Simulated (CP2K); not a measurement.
# GeSiH6O (SMILES [SiH3][O][GeH3]) at PM6

Aim: the energy change on altering one bond length of GeSiH6O at PM6, from 2 runs. 

The calculation is run with CP2K 2026.2.

8 further runs of the same task are left out: 2 that didn't finish, 6 set aside as unsound or not needed.

### 1 The structure to begin with

GeSiH6O has 9 atoms, charge 0, and is taken as a singlet. As SMILES, `[SiH3][O][GeH3]`. Geometry: relaxed at PBE0-D4/def2-TZVP.

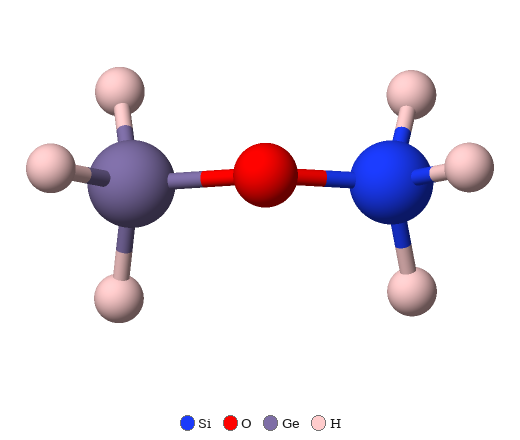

Viewed from a chosen angle; silicon blue, oxygen red, germanium purple, hydrogen pink.

### 2 A single-point energy at PM6

Contents of job.inp:

```
&GLOBAL
  PROJECT_NAME job
  RUN_TYPE ENERGY
  PRINT_LEVEL MEDIUM
&END GLOBAL

&FORCE_EVAL
  METHOD QS
  &DFT
    CHARGE 0
    MULTIPLICITY 1
    &QS
      METHOD PM6
      EPS_DEFAULT 1.0E-10
      &SE
        &COULOMB
          CUTOFF [angstrom] 50
          RC_RANGE [angstrom] 0
        &END COULOMB
        &EXCHANGE
          CUTOFF [angstrom] 50
          RC_RANGE [angstrom] 0
        &END EXCHANGE
      &END SE
    &END QS
    &POISSON
      PERIODIC NONE
      POISSON_SOLVER ANALYTIC
    &END POISSON
    &SCF
      SCF_GUESS ATOMIC
      EPS_SCF 1.0E-07
      MAX_SCF 100
      ADDED_MOS 2
      &DIAGONALIZATION
        ALGORITHM STANDARD
      &END DIAGONALIZATION
      &MIXING
        METHOD DIRECT_P_MIXING
        ALPHA 0.4
      &END MIXING
    &END SCF
    &PRINT
      &MOMENTS
        PERIODIC F
        REFERENCE COM
        MAX_MOMENT 1
      &END MOMENTS
      &MO ON
        ENERGIES T
        OCCUPATION_NUMBERS T
        NDIGITS 6
        &EACH
          QS_SCF 0
        &END EACH
        ADD_LAST NUMERIC
      &END MO
      &HIRSHFELD OFF
      &END HIRSHFELD
    &END PRINT
  &END DFT
  &SUBSYS
    &CELL
      ABC [angstrom] 12 12.2 12.2
      PERIODIC NONE
    &END CELL
    &COORD
      Si    -0.686600     1.033100    -0.921400
      O      0.592700     0.201900    -0.339400
      Ge     0.809800    -1.049500     0.901700
      H     -1.697500     0.113200    -1.514500
      H     -0.195800     1.964800    -1.966700
      H     -1.355600     1.810800     0.159300
      H      2.310800    -1.355600     0.917000
      H     -0.018800    -2.280500     0.498400
      H      0.329300    -0.484400     2.248700
    &END COORD
    &TOPOLOGY
      &CENTER_COORDINATES
      &END CENTER_COORDINATES
    &END TOPOLOGY
  &END SUBSYS
&END FORCE_EVAL
```

Command:

```console
$ OMP_NUM_THREADS=1 cp2k.psmp -i job.inp > job.out 2>&1
```

The log of the run:

```text
CP2K| version string:                                       CP2K version 2026.2
 CP2K| Input file name                                                   job.inp

 GLOBAL| Basis set file name                                           BASIS_SET
 GLOBAL| Potential file name                                           POTENTIAL
 GLOBAL| Coordinate file name                                      __STD_INPUT__
 GLOBAL| Method name                                                        CP2K
 GLOBAL| Project name                                                        job
 GLOBAL| Run type                                                         ENERGY
 GLOBAL| FFT library                                                       FFTW3
 GLOBAL| Diagonalization library                                       ScaLAPACK
 GLOBAL| Global print level                                               MEDIUM
 GLOBAL| Total number of message passing processes                             1
 GLOBAL| Number of threads for this process                                    1
 GLOBAL| CPU model name                     Intel(R) Xeon(R) Processor @ 2.70GHz

 CELL| Volume [angstrom^3]:                                          1786.080000
 CELL| Vector a [angstrom]:      12.000     0.000     0.000   |a| =    12.000000
 CELL| Vector b [angstrom]:       0.000    12.200     0.000   |b| =    12.200000
 CELL| Vector c [angstrom]:       0.000     0.000    12.200   |c| =    12.200000
 CELL| Angle (b,c), alpha [degree]:                                    90.000000
 CELL| Angle (a,c), beta  [degree]:                                    90.000000
 CELL| Angle (a,b), gamma [degree]:                                    90.000000
 CELL| Numerically orthorhombic:                                             YES
 CELL| Periodicity                                                          NONE

 GENERATE|  Preliminary Number of Bonds generated:                             0
 GENERATE|  Achieved consistency in connectivity generation.

                                   2008 - 2015

 SEMIEMPIRICAL|                             Coulomb Integral cutoff/taper values
 SEMIEMPIRICAL| Cutoff [a.u.]                                             94.486
 SEMIEMPIRICAL| Taper  [a.u.]                                             94.486
 SEMIEMPIRICAL| Range  [a.u.]                                              0.000

 SEMIEMPIRICAL|                            Exchange Integral cutoff/taper values
 SEMIEMPIRICAL| Cutoff [a.u.]                                             94.486
 SEMIEMPIRICAL| Taper  [a.u.]                                             94.486
 SEMIEMPIRICAL| Range  [a.u.]                                              0.000

 ATOMIC KIND INFORMATION

  1. Atomic kind: Si                                    Number of atoms:       1

     Orbital Basis Set                                            Silicon_STO-6G

       Number of orbital shell sets:                                           3
       Number of orbital shells:                                               3
       Number of primitive Cartesian functions:                               18
       Number of Cartesian basis functions:                                   10
       Number of spherical basis functions:                                    9
       Norm type:                                                              2

     AE Potential information for                                        Silicon
       Gaussian exponent of the core charge distribution:               1.623245
       Electronic configuration (s p d ...):                       2   2   0   0

  2. Atomic kind: O                                     Number of atoms:       1

     Orbital Basis Set                                             Oxygen_STO-6G

       Number of orbital shell sets:                                           2
       Number of orbital shells:                                               2
       Number of primitive Cartesian functions:                               12
       Number of Cartesian basis functions:                                    4
       Number of spherical basis functions:                                    4
       Norm type:                                                              2

     AE Potential information for                                         Oxygen
       Gaussian exponent of the core charge distribution:               3.753049
       Electronic configuration (s p d ...):                       2   4   0   0

  3. Atomic kind: Ge                                    Number of atoms:       1

     Orbital Basis Set                                          Germanium_STO-6G

       Number of orbital shell sets:                                           2
       Number of orbital shells:                                               2
       Number of primitive Cartesian functions:                               12
       Number of Cartesian basis functions:                                    4
       Number of spherical basis functions:                                    4
       Norm type:                                                              2

     AE Potential information for                                      Germanium
       Gaussian exponent of the core charge distribution:               1.343725
       Electronic configuration (s p d ...):                       2   2   0   0

  4. Atomic kind: H                                     Number of atoms:       6

     Orbital Basis Set                                           Hydrogen_STO-6G

       Number of orbital shell sets:                                           1
       Number of orbital shells:                                               1
       Number of primitive Cartesian functions:                                6
       Number of Cartesian basis functions:                                    1
       Number of spherical basis functions:                                    1
       Norm type:                                                              2

     AE Potential information for                                       Hydrogen
       Gaussian exponent of the core charge distribution:              12.500000
       Electronic configuration (s p d ...):                       1   0   0   0

 MOLECULE KIND INFORMATION

 All atoms are their own molecule, skipping detailed information

 TOTAL NUMBERS AND MAXIMUM NUMBERS

  Total number of            - Atomic kinds:                                   4
                             - Atoms:                                          9
                             - Shell sets:                                    13
                             - Shells:                                        13
                             - Primitive Cartesian functions:                 78
                             - Cartesian basis functions:                     24
                             - Spherical basis functions:                     23

  Maximum angular momentum of the orbital basis functions:                     2

 MODULE QUICKSTEP: ATOMIC COORDINATES IN ANGSTROM

   Atom Kind Element         X             Y             Z       Z(eff)     Mass
      1    1 Si   14      5.006750      7.290950      5.037600   4.0000  28.0855
      2    2 O     8      6.286050      6.459750      5.619600   6.0000  15.9994
      3    3 Ge   32      6.503150      5.208350      6.860700   4.0000  72.6400
      4    4 H     1      3.995850      6.371050      4.444500   1.0000   1.0079
      5    4 H     1      5.497550      8.222650      3.992300   1.0000   1.0079
      6    4 H     1      4.337750      8.068650      6.118300   1.0000   1.0079
      7    4 H     1      8.004150      4.902250      6.876000   1.0000   1.0079
      8    4 H     1      5.674550      3.977350      6.457400   1.0000   1.0079
      9    4 H     1      6.022650      5.773450      8.207700   1.0000   1.0079

 SCF PARAMETERS         Density guess:                                    ATOMIC
                        --------------------------------------------------------
                        max_scf:                                             100
                        max_scf_history:                                       0
                        max_diis:                                              4
                        --------------------------------------------------------
                        eps_scf:                                        1.00E-07
                        eps_scf_history:                                0.00E+00
                        eps_diis:                                       1.00E-01
                        eps_eigval:                                     1.00E-05
                        --------------------------------------------------------
                        level_shift [a.u.]:                             0.000000
                        added MOs                                         2    0
                        --------------------------------------------------------
                        Mixing method:                           DIRECT_P_MIXING
                        --------------------------------------------------------
                        No outer SCF

 PW_GRID| Information for grid number                                          1
 PW_GRID| Cutoff [a.u.]                                                      1.0
 PW_GRID| spherical cutoff:                                                   NO
 PW_GRID|   Bounds   1             -6       5                Points:          12
 PW_GRID|   Bounds   2             -6       5                Points:          12
 PW_GRID|   Bounds   3             -6       5                Points:          12
 PW_GRID| Volume element (a.u.^3)   6.975         Volume (a.u.^3)     12053.0654
 PW_GRID| Grid span                                                    FULLSPACE

 POISSON| Solver                                                        ANALYTIC
 POISSON| Periodicity                                                       NONE

 Extrapolation method: initial_guess

 Number of electrons:                                                         20
 Number of occupied orbitals:                                                 10
 Number of molecular orbitals:                                                12

 Number of orbital functions:                                                 23
 Number of independent orbital functions:                                     23

 SCF WAVEFUNCTION OPTIMIZATION

  Step     Update method      Time    Convergence         Total energy    Change
  ------------------------------------------------------------------------------
     1 P_Mix/Diag. 0.40E+00    0.0     0.81634182       -14.7088067652 -1.47E+01
     2 P_Mix/Diag. 0.40E+00    0.0     0.49370215       -16.1676236481 -1.46E+00
     3 P_Mix/Diag. 0.40E+00    0.0     0.29737614       -17.2195542951 -1.05E+00
     4 P_Mix/Diag. 0.40E+00    0.0     0.17897160       -17.9223648626 -7.03E-01
     5 P_Mix/Diag. 0.40E+00    0.0     0.10771592       -18.3729080891 -4.51E-01
     6 P_Mix/Diag. 0.40E+00    0.0     0.06485371       -18.6550245681 -2.82E-01
     7 DIIS/Diag.  0.48E-02    0.0     0.09891952       -18.8292866641 -1.74E-01
     8 DIIS/Diag.  0.14E-02    0.0     0.00691011       -19.1029442626 -2.74E-01
     9 DIIS/Diag.  0.29E-02    0.0     0.00944603       -19.1028657693  7.85E-05
    10 DIIS/Diag.  0.16E-02    0.0     0.00412824       -19.1029539413 -8.82E-05
    11 DIIS/Diag.  0.11E-03    0.0     0.00036474       -19.1029679384 -1.40E-05
    12 DIIS/Diag.  0.39E-04    0.0     0.00021511       -19.1029682436 -3.05E-07
    13 DIIS/Diag.  0.11E-04    0.0     0.00004911       -19.1029682980 -5.44E-08
    14 DIIS/Diag.  0.21E-05    0.0     0.00000597       -19.1029683006 -2.65E-09
    15 DIIS/Diag.  0.95E-06    0.0     0.00000417       -19.1029683007 -3.32E-11
    16 DIIS/Diag.  0.14E-06    0.0     0.00000038       -19.1029683007 -1.01E-11
    17 DIIS/Diag.  0.68E-07    0.0     0.00000016       -19.1029683007 -2.34E-13
    18 DIIS/Diag.  0.40E-07    0.0     0.00000014       -19.1029683007 -3.55E-15
    19 DIIS/Diag.  0.22E-07    0.0     0.00000010       -19.1029683007 -4.26E-14

  *** SCF run converged in    19 steps ***

  Core-core repulsion energy [eV]:                            855.63271900797474
  Core Hamiltonian energy [eV]:                              -839.62561304093276
  Two-electron integral energy [eV]:                        -1071.65061839296436
  Electronic energy [eV]:                                   -1375.45092223741494

  Total energy [eV]:                                         -519.81820322944009

  Atomic reference energy [eV]:                               524.43001516823767
  Heat of formation [kcal/mol]:                               106.35091823252779

 MO| EIGENVALUES AND OCCUPATION NUMBERS
 MO|
 MO|  Index      Eigenvalue [a.u.]        Eigenvalue [eV]             Occupation
 MO|      1              -1.034534             -28.151089               2.000000
 MO|      2              -0.746326             -20.308566               2.000000
 MO|      3              -0.653555             -17.784137               2.000000
 MO|      4              -0.534462             -14.543457               2.000000
 MO|      5              -0.528889             -14.391797               2.000000
 MO|      6              -0.516514             -14.055066               2.000000
 MO|      7              -0.421503             -11.469670               2.000000
 MO|      8              -0.421224             -11.462075               2.000000
 MO|      9              -0.393271             -10.701450               2.000000
 MO|     10              -0.393038             -10.695113               2.000000
 MO|     11               0.008581               0.233514               0.000000
 MO|     12               0.013893               0.378036               0.000000
 MO| Sum:                                                              20.000000
 MO| E(Fermi):           -0.393038 a.u.        -10.695113 eV
 MO| Band gap:            0.401620 a.u.         10.928627 eV

 POPULATION ANALYSIS

  # Atom   Element   Kind        Atomic population                    Net charge
       1      Si        1                 3.787800                      0.212200
       2      O         2                 6.641289                     -0.641289
       3      Ge        3                 3.674284                      0.325716
       4      H         4                 1.014876                     -0.014876
       5      H         4                 0.999651                      0.000349
       6      H         4                 1.015020                     -0.015020
       7      H         4                 0.945859                      0.054141
       8      H         4                 0.960558                      0.039442
       9      H         4                 0.960662                      0.039338
 # Total charge                          20.000000                      0.000000

 SE_DIPOLE| Dipole type                                             non-periodic
 SE_DIPOLE| Moment [a.u.]          -0.12448355       0.92350633      -0.92335445
 SE_DIPOLE| Moment [Debye]         -0.31640560       2.34731873      -2.34693268
 SE_DIPOLE| Derivative [a.u.]       0.00000000       0.00000000       0.00000000

 ENERGY| Total FORCE_EVAL ( QS ) energy [hartree]            -19.102968300680356

 MEMORY| Estimated peak process memory [MiB]                                 187

 -------------------------------------------------------------------------------
 ----                             MULTIGRID INFO                            ----
 -------------------------------------------------------------------------------
 total grid count     :          2352              cutoff [a.u.]            1.00

 -------------------------------------------------------------------------------
 -                                                                             -
 -                                T I M I N G                                  -
 -                                                                             -
 -------------------------------------------------------------------------------
 SUBROUTINE                       CALLS  ASD         SELF TIME        TOTAL TIME
                                MAXIMUM       AVERAGE  MAXIMUM  AVERAGE  MAXIMUM
 CP2K                                 1  1.0    0.005    0.005    0.048    0.048
 qs_energies                          1  2.0    0.000    0.000    0.037    0.037
 scf_env_do_scf                       1  3.0    0.000    0.000    0.035    0.035
 scf_env_do_scf_inner_loop           19  4.0    0.001    0.001    0.035    0.035
 qs_scf_new_mos                      19  5.0    0.000    0.000    0.026    0.026
 calculate_dm_sparse                 19  6.0    0.000    0.000    0.014    0.014
 cp_dbcsr_plus_fm_fm_t               19  7.0    0.000    0.000    0.014    0.014
 dbcsr_multiply_generic              19  8.0    0.001    0.001    0.010    0.010
 qs_ks_update_qs_env                 19  5.0    0.000    0.000    0.007    0.007
 rebuild_ks_matrix                   19  6.0    0.000    0.000    0.006    0.006
 build_se_fock_matrix                19  7.0    0.000    0.000    0.006    0.006
 make_m2s                            38  9.0    0.000    0.000    0.006    0.006
 qs_init_subsys                       1  2.0    0.001    0.001    0.005    0.005
 dbcsr_complete_redistribute         57  8.3    0.002    0.002    0.005    0.005
 build_fock_matrix_coulomb           19  8.0    0.001    0.001    0.004    0.004
 -------------------------------------------------------------------------------

 -------------------------------------------------------------------------------
```

Wall time 1.1 s (1 thread of Intel Xeon at 2.70GHz, shared host); peak memory 0.19 GiB.

[end of part 1 of 2]
